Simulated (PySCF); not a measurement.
## Run report: C3F4O2, NMR shielding calculation

The run: NMR shielding calculation of C3F4O2. Method and program: GIAO revPBE/def2-SVPD NMR shielding, non-relativistic, gas phase (PySCF 2.14.0).

The geometry comes from this level: GFN2-xTB. It belongs to a series of runs on one base structure; here: revPBE/def2-SVPD; grid level 4. Figures and captions count atoms from 1; the log counts them from 0 in places.

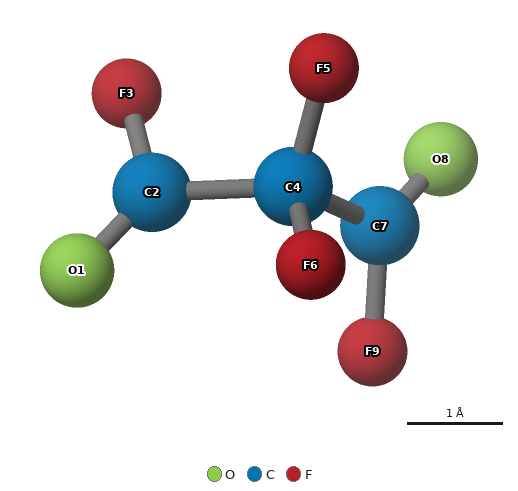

The input geometry (ball-and-stick view, seen at a tilt; atoms are numbered from 1 in the order of the input). Bond lengths as drawn: C–C 1.55 Å, C–F 1.34 to 1.35 Å and C–O 1.17 Å.

Results in brief:

- outcome: converged
- total energy: −663.470518 hartree
- HOMO: −8.31 eV
- LUMO: −3.82 eV
- dipole moment: 0.26 D
- isotropic shielding, O: −74.3 to −74.2 ppm
- isotropic shielding, C: 43.1 to 81.0 ppm
- isotropic shielding, F: 145.8 to 296.1 ppm
- hardware: 1 CPU thread, shared host
- wall time: 48 s
- peak memory: 0.64 GiB

Settings chosen away from the usual ones: revPBE/def2-SVPD; grid level 4.

Input:
```
{"job": {"kind": "nmr", "xc": "revPBE", "basis": "def2-SVPD", "pop": false, "grid": 4}, "charge": 0, "multiplicity": 1}
O     -1.490852    -1.565794    -0.572528
C     -1.161350    -0.462615    -0.365405
F     -1.709208     0.592713    -0.978720
C     -0.036301     0.024516     0.584466
F     -0.455440     1.077980     1.312690
F      0.279983    -0.965234     1.442522
C      1.204160     0.439581    -0.247995
O      1.564008     1.523982    -0.498881
F      1.818561    -0.659134    -0.701330
```

The first line tells a small driver script what to run in PySCF; the rest is the geometry in Å.

Launched with:
```bash
OMP_NUM_THREADS=1 python <driver script> task.json out
```

Output:
```
coarse grid: 9776 points
cycle   1  E = -662.9571801535  dE =  1.754e+00  |g| = 1.410e+00  |ddm| = 3.945e+00
cycle   2  E = -659.9307668968  dE =  3.026e+00  |g| = 4.196e+00  |ddm| = 5.966e+00
cycle   3  E = -663.2857129116  dE = -3.355e+00  |g| = 4.884e-01  |ddm| = 5.114e+00
cycle   4  E = -663.3043907438  dE = -1.868e-02  |g| = 3.615e-01  |ddm| = 6.417e-01
cycle   5  E = -663.3271046335  dE = -2.271e-02  |g| = 4.758e-02  |ddm| = 2.931e-01
cycle   6  E = -663.3276005065  dE = -4.959e-04  |g| = 1.297e-02  |ddm| = 6.474e-02
cycle   7  E = -663.3276318137  dE = -3.131e-05  |g| = 3.759e-03  |ddm| = 1.460e-02
cycle   8  E = -663.3276346449  dE = -2.831e-06  |g| = 1.088e-03  |ddm| = 5.241e-03
final grid: 257688 points
cycle   9  E = -663.4704169613  dE =  2.563e-05  |g| = 2.344e-02  |ddm| = 9.619e-02
cycle  10  E = -663.4695848740  dE =  8.321e-04  |g| = 6.991e-02  |ddm| = 7.632e-02
cycle  11  E = -663.4705148528  dE = -9.300e-04  |g| = 4.264e-03  |ddm| = 5.992e-02
cycle  12  E = -663.4705180462  dE = -3.193e-06  |g| = 6.733e-04  |ddm| = 3.403e-03
cycle  13  E = -663.4705181303  dE = -8.411e-08  |g| = 1.725e-04  |ddm| = 9.064e-04
cycle  14  E = -663.4705181367  dE = -6.336e-09  |g| = 3.463e-05  |ddm| = 2.068e-04
cycle  15  E = -663.4705181368  dE = -1.157e-10  |g| = 2.236e-05  |ddm| = 4.354e-05
```

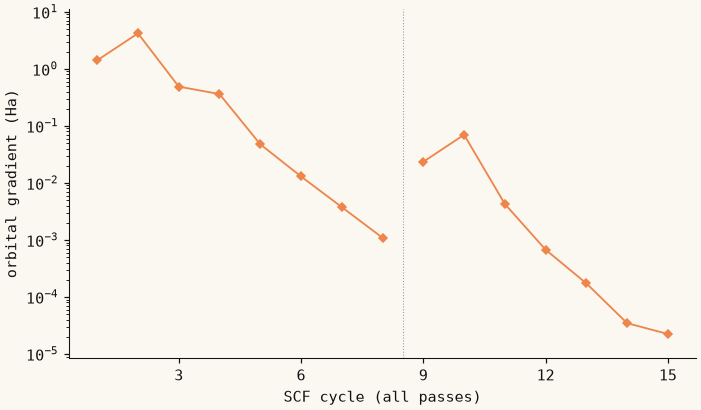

Convergence of the self-consistent field: orbital gradient against the SCF cycle. The dotted line marks the change from a coarse to the final integration grid. The first 8 cycles use a coarse grid, the final grid takes over at cycle 9, and the field converges after 15 cycles in all.

```
converged SCF energy = -663.4705181368

GIAO shielding tensors (ppm)
atom      isotropic    diamagn.    paramagn.     s11        s22        s33       span
  0 O      -74.313     377.564    -451.877   -314.351   -189.032    280.444    594.795
  1 C       43.114     258.783    -215.669    -56.228     60.316    125.253    181.481
  2 F      145.896     472.238    -326.342    -68.620    245.663    260.646    329.266
  3 C       80.954     250.931    -169.978     54.654     84.569    103.639     48.985
  4 F      296.069     465.033    -168.964    193.395    332.165    362.648    169.253
  5 F      296.021     465.035    -169.014    193.248    332.122    362.693    169.444
  6 C       43.144     258.794    -215.650    -56.176     60.348    125.259    181.435
  7 O      -74.226     377.539    -451.765   -314.241   -188.960    280.524    594.765
  8 F      145.824     472.239    -326.415    -68.745    245.520    260.697    329.442
```

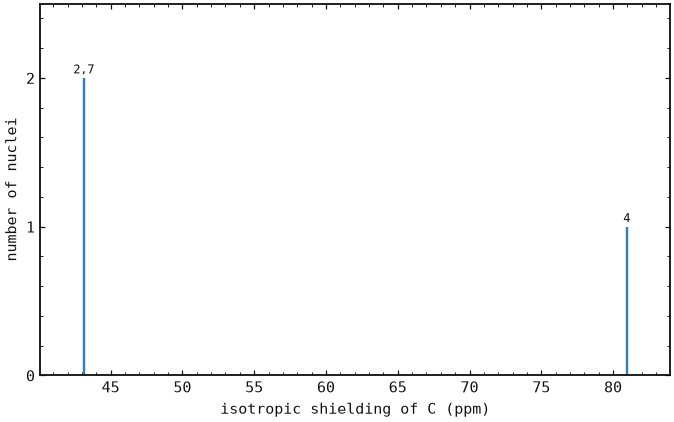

Isotropic shieldings of the carbon nuclei in this fixed geometry, labelled by atom number; shielding grows to the right, so chemical shift grows to the left. The least shielded is C2 (43.1 ppm), the most shielded C4 (81.0 ppm).

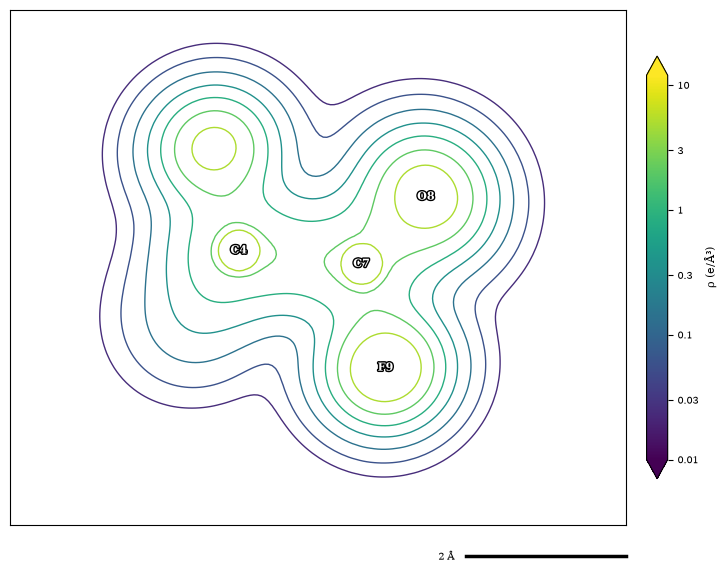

Electron density on the plane of atoms C4, C7 and F9. C–F (1.34 Å): ρ is about 2.3 e/Å³ halfway, with its minimum of 1.8 e/Å³ about 0.5 Å from C.

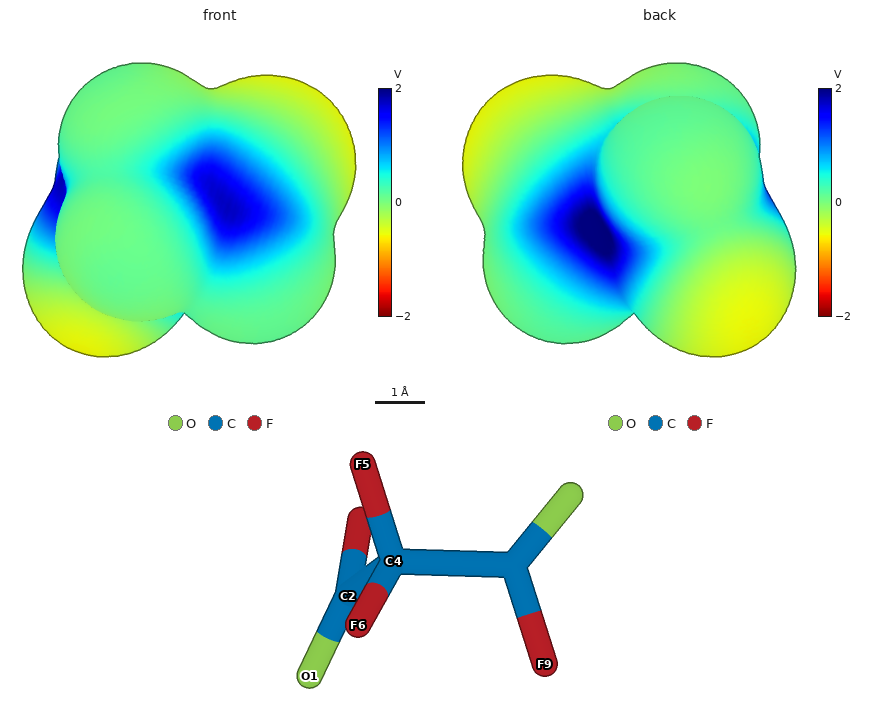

The electrostatic potential painted on the density surface at 0.001 e/bohr³, seen at a tilt and from behind; the colour scale runs from red (negative) to blue (positive). The bare structure is drawn below in the same view.

Hardware used: one thread of Arm Neoverse V1. The machine was shared with other jobs.
